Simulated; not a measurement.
## Run report: SnH5Cl, molecular dynamics (part 1 of 4)

- system: SnH5Cl
- method: RKS B3LYP-D4/def2-SVP

It belongs to a series of runs on one base structure; here: dynamics from the highest image of the converged band.

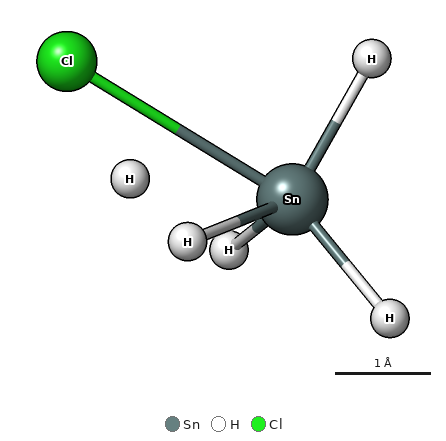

Figure 1. The input geometry (ball-and-stick view, seen at a tilt). Sticks mark near contacts. Bond lengths as drawn: Cl–Sn 2.81 Å and H–Sn 1.71 to 2.02 Å.

Input file
```yaml
crystal:
  periodic: [false, false, false]
  atoms:
    - { symbol: Sn, position_ang: [-0.180256, 1.0e-06, -0.138995] }
    - { symbol: H, position_ang: [-0.050499, 1.0e-06, 1.872566] }
    - { symbol: H, position_ang: [1.55264, -1.0e-06, -0.031669] }
    - { symbol: H, position_ang: [-0.681013, 1.482801, -0.815845] }
    - { symbol: H, position_ang: [-0.681015, -1.482801, -0.815844] }
    - { symbol: Cl, position_ang: [-2.579883, -1.0e-06, 1.329442] }
    - { symbol: H, position_ang: [-0.985675, 0.0, 1.898246] }
basis:
  gaussian: { orbitals: def2-SVP }
hamiltonian:
  xc: b3lyp
  dispersion: d4
md:
  timestep: 0.5
  n_steps: 200
  ensemble: nve
  temperature: 300.0
  initial_velocities: maxwell_boltzmann
  seed: 11455
```

Run on 1 thread of Arm Neoverse V2, 24 GiB of memory available, shared host.

Run as:
```bash
dft run input.yaml --threads 1 --pin off --max-ram 2048MiB --backend cpu --events-out ev --progress --plain --runs-dir out
```

The program's output
```
Engine: dft, aarch64-unknown-linux-gnu
Functional definition: B3LYP
  parameter a0 = 0.2
  parameter ax = 0.72
  parameter ac = 0.81
  exchange = (1 - a0 - ax)*slater_x + ax*b88_x + a0*exact_x
  correlation = (1 - ac)*vwn_rpa_c + ac*lyp_c
811 factors; integrals over basis functions are off by at most 4.7e-4 eV
mean field evaluation 1: about -18431.0008 eV, gradient 1.7e1 eV
mean field evaluation 2: about -18430.4030 eV, gradient 2.2e1 eV
mean field evaluation 4: about -18431.8552 eV, gradient 6.9e-1 eV
mean field evaluation 8: about -18431.8534 eV, gradient 4.9e-3 eV
mean field -18431.85342884 eV, -677.3581199510 hartree, gradient 4.0e-5 eV, S^2 0.000000; 0 other end points of the search recorded, 0 dependent functions left out
the calculation of the forces begins
reference -18431.85367190 eV, -677.3581288831 hartree; 22, 22 occupied and 47, 47 virtual orbitals, 811 factors
md step     0: t =     0.00 fs  T =   300.0 K  F+E_penalty+E_count = -18432.05212582 eV  E_kin = 0.193890 eV  conserved = -18431.85823583 eV  (23 SCF iters)
these checks for a lower state are left out or cut short: starts, cluster_reference, orbital_swaps, neighbouring_geometries, increment
811 factors; integrals over basis functions are off by at most 4.8e-4 eV
mean field evaluation 16: about -18431.8531 eV, gradient 1.7e-3 eV
mean field -18431.85067469 eV, -677.3580187378 hartree, gradient 1.2e-5 eV, S^2 0.000000; 0 other end points of the search recorded, 0 dependent functions left out
the calculation of the forces begins
reference -18431.85091784 eV, -677.3580276734 hartree; 22, 22 occupied and 47, 47 virtual orbitals, 811 factors
md step     1: t =     0.50 fs  T =   296.1 K  F+E_penalty+E_count = -18432.04958621 eV  E_kin = 0.191367 eV  conserved = -18431.85821966 eV  (24 SCF iters, 3 dispersion substeps)
[... from here on the SCF iterations and repeated set-up lines of each step are left out, up to the last step ...]
md step     2: t =     1.00 fs  T =   284.9 K  F+E_penalty+E_count = -18432.04230061 eV  E_kin = 0.184130 eV  conserved = -18431.85817079 eV  (24 SCF iters, 3 dispersion substeps)
md step     3: t =     1.50 fs  T =   267.6 K  F+E_penalty+E_count = -18432.03105096 eV  E_kin = 0.172956 eV  conserved = -18431.85809497 eV  (24 SCF iters, 3 dispersion substeps)
md step     4: t =     2.00 fs  T =   246.1 K  F+E_penalty+E_count = -18432.01704259 eV  E_kin = 0.159041 eV  conserved = -18431.85800149 eV  (24 SCF iters, 3 dispersion substeps)
md step     5: t =     2.50 fs  T =   222.6 K  F+E_penalty+E_count = -18432.00175583 eV  E_kin = 0.143854 eV  conserved = -18431.85790220 eV  (25 SCF iters, 3 dispersion substeps)
md step     6: t =     3.00 fs  T =   199.5 K  F+E_penalty+E_count = -18431.98675845 eV  E_kin = 0.128948 eV  conserved = -18431.85780996 eV  (25 SCF iters, 3 dispersion substeps)
md step     7: t =     3.50 fs  T =   179.1 K  F+E_penalty+E_count = -18431.97350328 eV  E_kin = 0.115767 eV  conserved = -18431.85773672 eV  (25 SCF iters, 3 dispersion substeps)
md step     8: t =     4.00 fs  T =   163.2 K  F+E_penalty+E_count = -18431.96314138 eV  E_kin = 0.105450 eV  conserved = -18431.85769144 eV  (21 SCF iters, 3 dispersion substeps)
md step     9: t =     4.50 fs  T =   152.7 K  F+E_penalty+E_count = -18431.95638209 eV  E_kin = 0.098704 eV  conserved = -18431.85767851 eV  (21 SCF iters, 3 dispersion substeps)
md step    10: t =     5.00 fs  T =   148.1 K  F+E_penalty+E_count = -18431.95342452 eV  E_kin = 0.095728 eV  conserved = -18431.85769701 eV  (21 SCF iters, 3 dispersion substeps)
md step    11: t =     5.50 fs  T =   148.9 K  F+E_penalty+E_count = -18431.95397138 eV  E_kin = 0.096230 eV  conserved = -18431.85774112 eV  (21 SCF iters, 3 dispersion substeps)
md step    12: t =     6.00 fs  T =   154.0 K  F+E_penalty+E_count = -18431.95731921 eV  E_kin = 0.099518 eV  conserved = -18431.85780145 eV  (25 SCF iters, 3 dispersion substeps)
md step    13: t =     6.50 fs  T =   161.9 K  F+E_penalty+E_count = -18431.96250481 eV  E_kin = 0.104638 eV  conserved = -18431.85786724 eV  (24 SCF iters, 3 dispersion substeps)
md step    14: t =     7.00 fs  T =   171.1 K  F+E_penalty+E_count = -18431.96847722 eV  E_kin = 0.110550 eV  conserved = -18431.85792731 eV  (24 SCF iters, 3 dispersion substeps)
md step    15: t =     7.50 fs  T =   179.9 K  F+E_penalty+E_count = -18431.97427049 eV  E_kin = 0.116298 eV  conserved = -18431.85797265 eV  (24 SCF iters, 3 dispersion substeps)
md step    16: t =     8.00 fs  T =   187.5 K  F+E_penalty+E_count = -18431.97915162 eV  E_kin = 0.121155 eV  conserved = -18431.85799630 eV  (24 SCF iters, 3 dispersion substeps)
md step    17: t =     8.50 fs  T =   193.0 K  F+E_penalty+E_count = -18431.98273535 eV  E_kin = 0.124742 eV  conserved = -18431.85799366 eV  (23 SCF iters, 3 dispersion substeps)
md step    18: t =     9.00 fs  T =   196.7 K  F+E_penalty+E_count = -18431.98506212 eV  E_kin = 0.127100 eV  conserved = -18431.85796231 eV  (24 SCF iters, 3 dispersion substeps)
md step    19: t =     9.50 fs  T =   199.2 K  F+E_penalty+E_count = -18431.98664159 eV  E_kin = 0.128739 eV  conserved = -18431.85790212 eV  (24 SCF iters, 3 dispersion substeps)
md step    20: t =    10.00 fs  T =   202.1 K  F+E_penalty+E_count = -18431.98846163 eV  E_kin = 0.130647 eV  conserved = -18431.85781418 eV  (24 SCF iters, 3 dispersion substeps)
md step    21: t =    10.50 fs  T =   207.7 K  F+E_penalty+E_count = -18431.99196515 eV  E_kin = 0.134262 eV  conserved = -18431.85770318 eV  (27 SCF iters, 3 dispersion substeps)
md step    22: t =    11.00 fs  T =   218.8 K  F+E_penalty+E_count = -18431.99898041 eV  E_kin = 0.141404 eV  conserved = -18431.85757655 eV  (25 SCF iters, 3 dispersion substeps)
md step    23: t =    11.50 fs  T =   238.5 K  F+E_penalty+E_count = -18432.01159935 eV  E_kin = 0.154153 eV  conserved = -18431.85744663 eV  (25 SCF iters, 3 dispersion substeps)
md step    24: t =    12.00 fs  T =   270.2 K  F+E_penalty+E_count = -18432.03198616 eV  E_kin = 0.174655 eV  conserved = -18431.85733109 eV  (25 SCF iters, 3 dispersion substeps)
md step    25: t =    12.50 fs  T =   317.0 K  F+E_penalty+E_count = -18432.06210662 eV  E_kin = 0.204852 eV  conserved = -18431.85725455 eV  (23 SCF iters, 3 dispersion substeps)
md step    26: t =    13.00 fs  T =   380.8 K  F+E_penalty+E_count = -18432.10336278 eV  E_kin = 0.246112 eV  conserved = -18431.85725068 eV  (23 SCF iters, 3 dispersion substeps)
md step    27: t =    13.50 fs  T =   462.2 K  F+E_penalty+E_count = -18432.15611232 eV  E_kin = 0.298749 eV  conserved = -18431.85736352 eV  (23 SCF iters, 3 dispersion substeps)
md step    28: t =    14.00 fs  T =   559.2 K  F+E_penalty+E_count = -18432.21905426 eV  E_kin = 0.361407 eV  conserved = -18431.85764713 eV  (23 SCF iters, 3 dispersion substeps)
md step    29: t =    14.50 fs  T =   665.9 K  F+E_penalty+E_count = -18432.28849845 eV  E_kin = 0.430341 eV  conserved = -18431.85815717 eV  (23 SCF iters, 3 dispersion substeps)
md step    30: t =    15.00 fs  T =   771.7 K  F+E_penalty+E_count = -18432.35766472 eV  E_kin = 0.498743 eV  conserved = -18431.85892218 eV  (23 SCF iters, 3 dispersion substeps)
md step    31: t =    15.50 fs  T =   861.2 K  F+E_penalty+E_count = -18432.41644939 eV  E_kin = 0.556563 eV  conserved = -18431.85988606 eV  (23 SCF iters, 3 dispersion substeps)
md step    32: t =    16.00 fs  T =   915.5 K  F+E_penalty+E_count = -18432.45251321 eV  E_kin = 0.591687 eV  conserved = -18431.86082581 eV  (23 SCF iters, 3 dispersion substeps)
md step    33: t =    16.50 fs  T =   918.2 K  F+E_penalty+E_count = -18432.45478051 eV  E_kin = 0.593459 eV  conserved = -18431.86132188 eV  (21 SCF iters, 3 dispersion substeps)
md step    34: t =    17.00 fs  T =   864.4 K  F+E_penalty+E_count = -18432.41959402 eV  E_kin = 0.558691 eV  conserved = -18431.86090304 eV  (20 SCF iters, 3 dispersion substeps)
md step    35: t =    17.50 fs  T =   769.9 K  F+E_penalty+E_count = -18432.35707503 eV  E_kin = 0.497610 eV  conserved = -18431.85946489 eV  (21 SCF iters, 3 dispersion substeps)
md step    36: t =    18.00 fs  T =   671.5 K  F+E_penalty+E_count = -18432.29167730 eV  E_kin = 0.434006 eV  conserved = -18431.85767168 eV  (21 SCF iters, 3 dispersion substeps)
md step    37: t =    18.50 fs  T =   611.3 K  F+E_penalty+E_count = -18432.25179212 eV  E_kin = 0.395103 eV  conserved = -18431.85668948 eV  (22 SCF iters, 3 dispersion substeps)
md step    38: t =    19.00 fs  T =   612.3 K  F+E_penalty+E_count = -18432.25287999 eV  E_kin = 0.395732 eV  conserved = -18431.85714831 eV  (22 SCF iters, 3 dispersion substeps)
md step    39: t =    19.50 fs  T =   665.4 K  F+E_penalty+E_count = -18432.28856831 eV  E_kin = 0.430066 eV  conserved = -18431.85850184 eV  (22 SCF iters, 3 dispersion substeps)
md step    40: t =    20.00 fs  T =   740.6 K  F+E_penalty+E_count = -18432.33832011 eV  E_kin = 0.478651 eV  conserved = -18431.85966888 eV  (21 SCF iters, 3 dispersion substeps)
md step    41: t =    20.50 fs  T =   809.3 K  F+E_penalty+E_count = -18432.38307616 eV  E_kin = 0.523023 eV  conserved = -18431.86005282 eV  (22 SCF iters, 3 dispersion substeps)
md step    42: t =    21.00 fs  T =   858.6 K  F+E_penalty+E_count = -18432.41466463 eV  E_kin = 0.554886 eV  conserved = -18431.85977882 eV  (22 SCF iters, 3 dispersion substeps)
md step    43: t =    21.50 fs  T =   890.6 K  F+E_penalty+E_count = -18432.43487612 eV  E_kin = 0.575599 eV  conserved = -18431.85927689 eV  (22 SCF iters, 3 dispersion substeps)
md step    44: t =    22.00 fs  T =   914.0 K  F+E_penalty+E_count = -18432.44958363 eV  E_kin = 0.590712 eV  conserved = -18431.85887199 eV  (22 SCF iters, 3 dispersion substeps)
md step    45: t =    22.50 fs  T =   936.4 K  F+E_penalty+E_count = -18432.46386464 eV  E_kin = 0.605200 eV  conserved = -18431.85866478 eV  (22 SCF iters, 3 dispersion substeps)
md step    46: t =    23.00 fs  T =   961.8 K  F+E_penalty+E_count = -18432.48021270 eV  E_kin = 0.621607 eV  conserved = -18431.85860548 eV  (22 SCF iters, 3 dispersion substeps)
md step    47: t =    23.50 fs  T =   990.9 K  F+E_penalty+E_count = -18432.49902001 eV  E_kin = 0.640417 eV  conserved = -18431.85860338 eV  (22 SCF iters, 3 dispersion substeps)
md step    48: t =    24.00 fs  T =  1023.1 K  F+E_penalty+E_count = -18432.51980440 eV  E_kin = 0.661212 eV  conserved = -18431.85859220 eV  (22 SCF iters, 3 dispersion substeps)
md step    49: t =    24.50 fs  T =  1057.7 K  F+E_penalty+E_count = -18432.54216301 eV  E_kin = 0.683611 eV  conserved = -18431.85855232 eV  (22 SCF iters, 3 dispersion substeps)
md step    50: t =    25.00 fs  T =  1094.8 K  F+E_penalty+E_count = -18432.56609591 eV  E_kin = 0.707594 eV  conserved = -18431.85850148 eV  (22 SCF iters, 3 dispersion substeps)
md step    51: t =    25.50 fs  T =  1134.6 K  F+E_penalty+E_count = -18432.59176514 eV  E_kin = 0.733280 eV  conserved = -18431.85848504 eV  (26 SCF iters, 3 dispersion substeps)
md step    52: t =    26.00 fs  T =  1176.4 K  F+E_penalty+E_count = -18432.61884993 eV  E_kin = 0.760287 eV  conserved = -18431.85856320 eV  (26 SCF iters, 3 dispersion substeps)
md step    53: t =    26.50 fs  T =  1217.5 K  F+E_penalty+E_count = -18432.64569045 eV  E_kin = 0.786894 eV  conserved = -18431.85879685 eV  (26 SCF iters, 3 dispersion substeps)
md step    54: t =    27.00 fs  T =  1252.1 K  F+E_penalty+E_count = -18432.66845492 eV  E_kin = 0.809230 eV  conserved = -18431.85922506 eV  (26 SCF iters, 3 dispersion substeps)
md step    55: t =    27.50 fs  T =  1270.2 K  F+E_penalty+E_count = -18432.68071723 eV  E_kin = 0.820899 eV  conserved = -18431.85981845 eV  (25 SCF iters, 3 dispersion substeps)
md step    56: t =    28.00 fs  T =  1259.0 K  F+E_penalty+E_count = -18432.67413541 eV  E_kin = 0.813720 eV  conserved = -18431.86041524 eV  (25 SCF iters, 3 dispersion substeps)
md step    57: t =    28.50 fs  T =  1207.6 K  F+E_penalty+E_count = -18432.64113430 eV  E_kin = 0.780458 eV  conserved = -18431.86067591 eV  (25 SCF iters, 3 dispersion substeps)
md step    58: t =    29.00 fs  T =  1113.9 K  F+E_penalty+E_count = -18432.58006708 eV  E_kin = 0.719905 eV  conserved = -18431.86016224 eV  (22 SCF iters, 3 dispersion substeps)
md step    59: t =    29.50 fs  T =   994.5 K  F+E_penalty+E_count = -18432.50138045 eV  E_kin = 0.642721 eV  conserved = -18431.85865901 eV  (25 SCF iters, 3 dispersion substeps)
md step    60: t =    30.00 fs  T =   887.0 K  F+E_penalty+E_count = -18432.42992161 eV  E_kin = 0.573293 eV  conserved = -18431.85662883 eV  (26 SCF iters, 3 dispersion substeps)
md step    61: t =    30.50 fs  T =   838.6 K  F+E_penalty+E_count = -18432.39723434 eV  E_kin = 0.541996 eV  conserved = -18431.85523844 eV  (26 SCF iters, 3 dispersion substeps)
md step    62: t =    31.00 fs  T =   880.1 K  F+E_penalty+E_count = -18432.42430795 eV  E_kin = 0.568809 eV  conserved = -18431.85549852 eV  (25 SCF iters, 3 dispersion substeps)
md step    63: t =    31.50 fs  T =  1005.6 K  F+E_penalty+E_count = -18432.50719999 eV  E_kin = 0.649945 eV  conserved = -18431.85725521 eV  (26 SCF iters, 3 dispersion substeps)
md step    64: t =    32.00 fs  T =  1175.7 K  F+E_penalty+E_count = -18432.61923085 eV  E_kin = 0.759881 eV  conserved = -18431.85935008 eV  (26 SCF iters, 3 dispersion substeps)
md step    65: t =    32.50 fs  T =  1341.3 K  F+E_penalty+E_count = -18432.72759964 eV  E_kin = 0.866874 eV  conserved = -18431.86072567 eV  (26 SCF iters, 3 dispersion substeps)
md step    66: t =    33.00 fs  T =  1467.1 K  F+E_penalty+E_count = -18432.80928910 eV  E_kin = 0.948194 eV  conserved = -18431.86109535 eV  (26 SCF iters, 3 dispersion substeps)
md step    67: t =    33.50 fs  T =  1540.3 K  F+E_penalty+E_count = -18432.85627214 eV  E_kin = 0.995511 eV  conserved = -18431.86076069 eV  (25 SCF iters, 3 dispersion substeps)
md step    68: t =    34.00 fs  T =  1565.3 K  F+E_penalty+E_count = -18432.87181552 eV  E_kin = 1.011659 eV  conserved = -18431.86015658 eV  (25 SCF iters, 3 dispersion substeps)
md step    69: t =    34.50 fs  T =  1554.4 K  F+E_penalty+E_count = -18432.86420986 eV  E_kin = 1.004621 eV  conserved = -18431.85958880 eV  (25 SCF iters, 3 dispersion substeps)
md step    70: t =    35.00 fs  T =  1520.7 K  F+E_penalty+E_count = -18432.84202791 eV  E_kin = 0.982840 eV  conserved = -18431.85918838 eV  (22 SCF iters, 3 dispersion substeps)
md step    71: t =    35.50 fs  T =  1474.4 K  F+E_penalty+E_count = -18432.81188580 eV  E_kin = 0.952927 eV  conserved = -18431.85895914 eV  (22 SCF iters, 3 dispersion substeps)
md step    72: t =    36.00 fs  T =  1422.4 K  F+E_penalty+E_count = -18432.77815970 eV  E_kin = 0.919327 eV  conserved = -18431.85883310 eV  (21 SCF iters, 3 dispersion substeps)
md step    73: t =    36.50 fs  T =  1369.5 K  F+E_penalty+E_count = -18432.74384191 eV  E_kin = 0.885125 eV  conserved = -18431.85871681 eV  (22 SCF iters, 3 dispersion substeps)
md step    74: t =    37.00 fs  T =  1320.3 K  F+E_penalty+E_count = -18432.71182178 eV  E_kin = 0.853290 eV  conserved = -18431.85853175 eV  (22 SCF iters, 3 dispersion substeps)
md step    75: t =    37.50 fs  T =  1280.6 K  F+E_penalty+E_count = -18432.68594145 eV  E_kin = 0.827681 eV  conserved = -18431.85826009 eV  (22 SCF iters, 3 dispersion substeps)
md step    76: t =    38.00 fs  T =  1258.2 K  F+E_penalty+E_count = -18432.67114169 eV  E_kin = 0.813158 eV  conserved = -18431.85798341 eV  (22 SCF iters, 3 dispersion substeps)
md step    77: t =    38.50 fs  T =  1259.9 K  F+E_penalty+E_count = -18432.67215352 eV  E_kin = 0.814267 eV  conserved = -18431.85788649 eV  (22 SCF iters, 3 dispersion substeps)
md step    78: t =    39.00 fs  T =  1288.3 K  F+E_penalty+E_count = -18432.69079351 eV  E_kin = 0.832618 eV  conserved = -18431.85817527 eV  (22 SCF iters, 3 dispersion substeps)
md step    79: t =    39.50 fs  T =  1337.2 K  F+E_penalty+E_count = -18432.72311788 eV  E_kin = 0.864205 eV  conserved = -18431.85891285 eV  (22 SCF iters, 3 dispersion substeps)
md step    80: t =    40.00 fs  T =  1391.0 K  F+E_penalty+E_count = -18432.75884567 eV  E_kin = 0.898998 eV  conserved = -18431.85984814 eV  (22 SCF iters, 3 dispersion substeps)
md step    81: t =    40.50 fs  T =  1431.1 K  F+E_penalty+E_count = -18432.78536150 eV  E_kin = 0.924948 eV  conserved = -18431.86041308 eV  (22 SCF iters, 3 dispersion substeps)
md step    82: t =    41.00 fs  T =  1448.2 K  F+E_penalty+E_count = -18432.79600571 eV  E_kin = 0.935955 eV  conserved = -18431.86005029 eV  (22 SCF iters, 3 dispersion substeps)
md step    83: t =    41.50 fs  T =  1452.6 K  F+E_penalty+E_count = -18432.79762536 eV  E_kin = 0.938830 eV  conserved = -18431.85879566 eV  (22 SCF iters, 3 dispersion substeps)
md step    84: t =    42.00 fs  T =  1472.4 K  F+E_penalty+E_count = -18432.80919505 eV  E_kin = 0.951625 eV  conserved = -18431.85756997 eV  (22 SCF iters, 3 dispersion substeps)
md step    85: t =    42.50 fs  T =  1532.7 K  F+E_penalty+E_count = -18432.84812822 eV  E_kin = 0.990600 eV  conserved = -18431.85752827 eV  (20 SCF iters, 3 dispersion substeps)
md step    86: t =    43.00 fs  T =  1632.4 K  F+E_penalty+E_count = -18432.91392522 eV  E_kin = 1.055033 eV  conserved = -18431.85889208 eV  (21 SCF iters, 3 dispersion substeps)
md step    87: t =    43.50 fs  T =  1739.8 K  F+E_penalty+E_count = -18432.98514947 eV  E_kin = 1.124437 eV  conserved = -18431.86071234 eV  (20 SCF iters, 3 dispersion substeps)
md step    88: t =    44.00 fs  T =  1812.0 K  F+E_penalty+E_count = -18433.03292901 eV  E_kin = 1.171067 eV  conserved = -18431.86186191 eV  (26 SCF iters, 3 dispersion substeps)
md step    89: t =    44.50 fs  T =  1819.1 K  F+E_penalty+E_count = -18433.03758355 eV  E_kin = 1.175670 eV  conserved = -18431.86191371 eV  (26 SCF iters, 3 dispersion substeps)
md step    90: t =    45.00 fs  T =  1755.6 K  F+E_penalty+E_count = -18432.99576110 eV  E_kin = 1.134643 eV  conserved = -18431.86111830 eV  (27 SCF iters, 3 dispersion substeps)
md step    91: t =    45.50 fs  T =  1636.3 K  F+E_penalty+E_count = -18432.91751887 eV  E_kin = 1.057569 eV  conserved = -18431.85994965 eV  (27 SCF iters, 3 dispersion substeps)
md step    92: t =    46.00 fs  T =  1486.5 K  F+E_penalty+E_count = -18432.81951838 eV  E_kin = 0.960737 eV  conserved = -18431.85878092 eV  (26 SCF iters, 3 dispersion substeps)
md step    93: t =    46.50 fs  T =  1332.9 K  F+E_penalty+E_count = -18432.71923792 eV  E_kin = 0.861429 eV  conserved = -18431.85780842 eV  (27 SCF iters, 3 dispersion substeps)
md step    94: t =    47.00 fs  T =  1198.5 K  F+E_penalty+E_count = -18432.63166670 eV  E_kin = 0.774569 eV  conserved = -18431.85709762 eV  (27 SCF iters, 3 dispersion substeps)
md step    95: t =    47.50 fs  T =  1100.6 K  F+E_penalty+E_count = -18432.56799458 eV  E_kin = 0.711346 eV  conserved = -18431.85664882 eV  (27 SCF iters, 3 dispersion substeps)
md step    96: t =    48.00 fs  T =  1050.5 K  F+E_penalty+E_count = -18432.53538221 eV  E_kin = 0.678938 eV  conserved = -18431.85644427 eV  (24 SCF iters, 3 dispersion substeps)
md step    97: t =    48.50 fs  T =  1053.1 K  F+E_penalty+E_count = -18432.53711422 eV  E_kin = 0.680644 eV  conserved = -18431.85647045 eV  (21 SCF iters, 3 dispersion substeps)
md step    98: t =    49.00 fs  T =  1107.9 K  F+E_penalty+E_count = -18432.57275627 eV  E_kin = 0.716028 eV  conserved = -18431.85672826 eV  (27 SCF iters, 3 dispersion substeps)
md step    99: t =    49.50 fs  T =  1208.3 K  F+E_penalty+E_count = -18432.63815755 eV  E_kin = 0.780927 eV  conserved = -18431.85723055 eV  (27 SCF iters, 3 dispersion substeps)
md step   100: t =    50.00 fs  T =  1342.0 K  F+E_penalty+E_count = -18432.72532856 eV  E_kin = 0.867339 eV  conserved = -18431.85798920 eV  (27 SCF iters, 3 dispersion substeps)
```

Timing: the B3LYP-D4/def2-SVP dynamics run behind this (7 atoms in its input) took 7.3 min on one thread of Arm Neoverse V2. The machine was shared with other jobs. The program was a development build.
